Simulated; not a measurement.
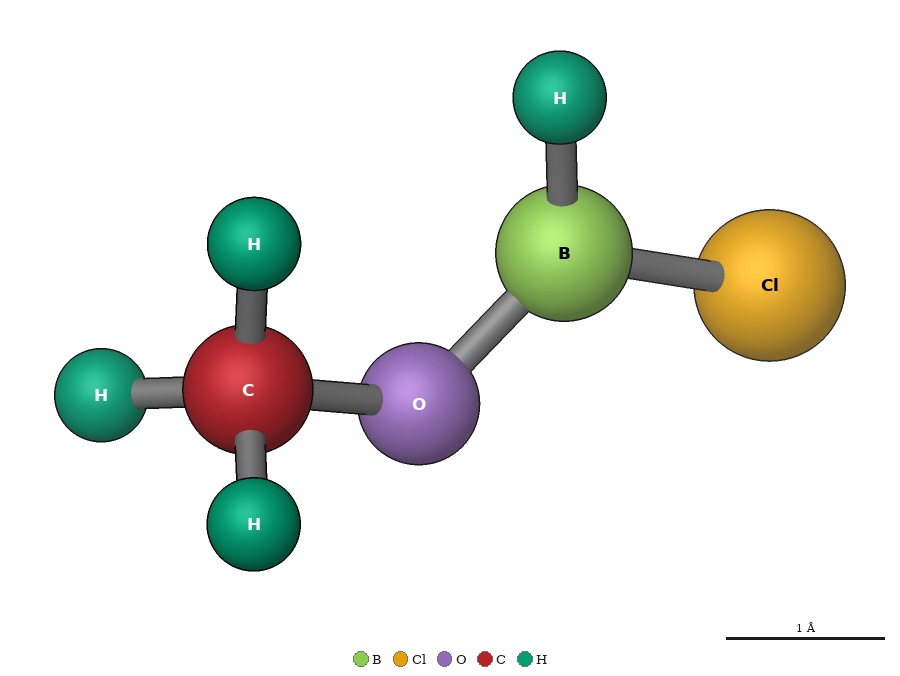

Starting geometry of the run.

Input:

```yaml
crystal:
  periodic: [false, false, false]
  atoms:
    - {symbol: B, position_ang: [0.311899, -1.221813, -0.191135]}
    - {symbol: Cl, position_ang: [1.286776, -2.610958, 0.257926]}
    - {symbol: O, position_ang: [0.484202, -0.084272, 0.483848]}
    - {symbol: C, position_ang: [-0.262094, 1.080914, 0.183969]}
    - {symbol: H, position_ang: [-0.959804, 0.908031, -0.639276]}
    - {symbol: H, position_ang: [-0.475673, -1.330372, -1.083944]}
    - {symbol: H, position_ang: [-0.816105, 1.379388, 1.075207]}
    - {symbol: H, position_ang: [0.430798, 1.879081, -0.086496]}
basis:
  gaussian: {orbitals: def2-SVP}
hamiltonian: {xc: pbe0, dispersion: d4}
neb:
  images: 5
  climbing: true
  max_iterations: 40
  initial_path: idpp
  final_atoms:
    - {symbol: B, position_ang: [-0.663230, -0.673577, 0.624104]}
    - {symbol: Cl, position_ang: [1.670879, -0.648475, -2.242542]}
    - {symbol: O, position_ang: [-1.115305, 0.255809, 1.448936]}
    - {symbol: C, position_ang: [-0.159998, 0.748626, 0.411174]}
    - {symbol: H, position_ang: [0.911298, -0.382069, -1.232950]}
    - {symbol: H, position_ang: [-0.790526, -1.835489, 0.447618]}
    - {symbol: H, position_ang: [-0.625974, 1.430058, -0.294767]}
    - {symbol: H, position_ang: [0.772855, 1.105116, 0.838526]}
```

It was started with:

```sh
dft run in.yaml --threads 2 --pin off --events-out ev --progress --plain --max-ram 4352MiB
```

Result (its end):

```
mean field -16334.94109356 eV, -600.2980129675 hartree, gradient 9.5e-6 eV, S^2 0.000000; 0 other end points of the search recorded, 0 dependent functions left out
the calculation of the forces begins
reference -16334.94111691 eV, -600.2980138256 hartree; 20, 20 occupied and 60, 60 virtual orbitals, 860 factors
these checks for a lower state are left out or cut short: starts, cluster_reference, orbital_swaps, neighbouring_geometries, increment
861 factors; integrals over basis functions are off by at most 1.2e-3 eV
mean field -16331.65509883 eV, -600.1772548884 hartree, gradient 2.1e-5 eV, S^2 0.000000; 0 other end points of the search recorded, 0 dependent functions left out
the calculation of the forces begins
reference -16331.65511995 eV, -600.1772556646 hartree; 20, 20 occupied and 60, 60 virtual orbitals, 861 factors
these checks for a lower state are left out or cut short: starts, cluster_reference, orbital_swaps, neighbouring_geometries, increment
861 factors; integrals over basis functions are off by at most 6.4e-4 eV
mean field -16332.16564331 eV, -600.1960170520 hartree, gradient 2.4e-5 eV, S^2 0.000000; 0 other end points of the search recorded, 0 dependent functions left out
the calculation of the forces begins
reference -16332.16566764 eV, -600.1960179463 hartree; 20, 20 occupied and 60, 60 virtual orbitals, 861 factors
NEB iter  40: max|band force component| = 1.157e0 eV/Å  barrier→ = 3.2517 eV  barrier← = 0.5278 eV  CI = image 4  Δτ_max = 0.2000 Å  (144 SCF iters)
Error: NEB band did not converge after 40 iterations: max|band force component| = 1.16e0 eV/Å (threshold 5.0e-2); raise `neb.max_iterations` in a new run, which can start from the last band evaluated (`neb.initial_path`, with `crystal.atoms` and `neb.final_atoms` set to its first and last images), add images, or start from endpoints closer to local minima. Where this run's directory can be resumed (`checkpoint.write`), a resume goes on for up to `neb.max_iterations` more; to start a new run from the last band, take its images' positions from the `neb_iteration` event of iteration 40 (`data.images[].positions_ang`), in the event stream of the run that computed that iteration (not this run's, if it was resumed behind it). With `checkpoint.write`, `steps/00-neb/state/checkpoint.json` in the run directory holds the last saved band, under `neb.evaluated.images[].positions_ang` (a band under a hybrid functional on support functions is neither saved nor resumed: `neb.initial_path` says where its path is): check the last entry of `neb.iterations` there, which is earlier than 40 if that iteration was not saved or its write failed. If the band's step has no `state` directory and holds `state.next`, a write was cut short, and the file is under `state.next` instead (behind a loss of power it can be under `state.prev`)
a run's events are kept only if it was started with --events-out <file>, and are in that file
```

The run did not converge.

The run behind this (8 atoms in its input) lasted 4.7 min of wall time on 2 threads of Arm Neoverse V1. The host was shared with other jobs. The program was a development build.
